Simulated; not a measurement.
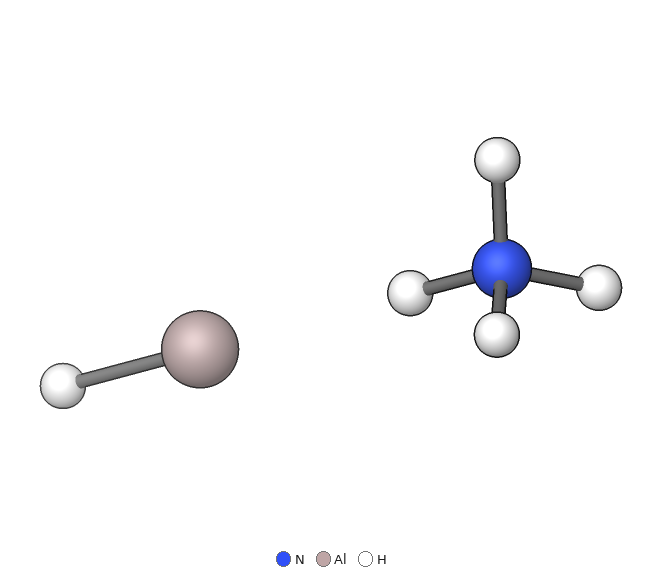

State: charge +1, singlet. The geometry was computed by an optimisation with PBE0-D4/def2-TZVP. No frequency run is at hand to confirm it as a minimum. Properties computed with RKS PBE0-D4/def2-TZVPP.

Question: Estimate the dispersion correction.

Answer: −4.8 kJ/mol.

Question: Give the HOMO energy (Kohn–Sham orbital) at this level.

Answer: −10.48 eV.

Question: What is the HOMO–LUMO gap?

Answer: 4.63 eV.

Timing: the PBE0-D4/def2-TZVPP run behind this (7 atoms in its input) took 1.2 s (wall time) on 2 threads of Arm Neoverse V2. The host was shared, and the program was a development build.
